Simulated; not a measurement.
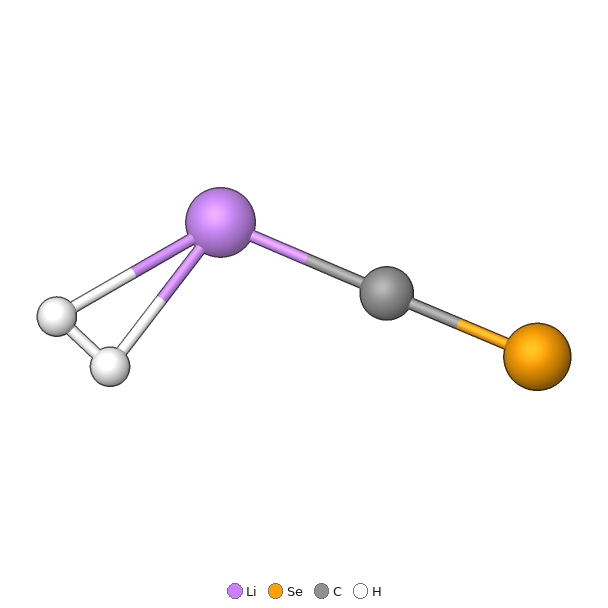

State: neutral, doublet. The computed structure is the end point of a PBE0-D4/def2-TZVP optimisation. No frequency run is at hand to confirm it as a minimum. Method: UHF-CCSD(T), frozen core/def2-TZVPP.

> What is the ⟨S²⟩ of the determinant?

1.035.

> What is the T1 diagnostic?

0.044.

The determinant isn't a pure spin state (⟨S²⟩ up to 1.04).

Run time: the CCSD(T)/def2-TZVPP run behind this (5 atoms in its input) took 76 s of wall time on 2 threads of Arm Neoverse V2. The host was shared, so the time is rough. The program was a development build.
